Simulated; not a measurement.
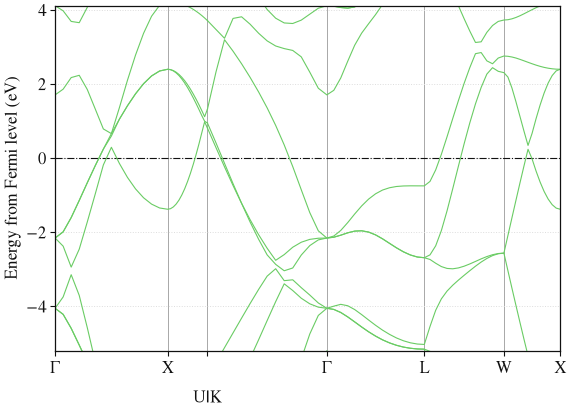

Band structure of PC2, space group Fm-3m, 3 atoms in the cell. Method: DFT PBE, scalar-relativistic, plane waves, PAW, no spin polarisation, 16×16×16 k mesh, 420 eV cutoff, Gaussian smearing of 0.1 eV. Energies are counted from the Fermi level.

A metal: 3 bands cross the Fermi level along this path. Bands cross the Fermi level on Γ–X, X–U, K–Γ, L–W and W–X, and not on Γ–L. At X the nearest levels lie 1.38 eV below and 2.39 eV above the Fermi level.

The structure is an invented one, so it need not be a known or stable phase.

The PBE single point behind this (3 atoms in its input) took 20 s on one thread of Arm Neoverse V2, with a peak memory of 0.32 GiB. The host was shared with other jobs. The program was a development build.
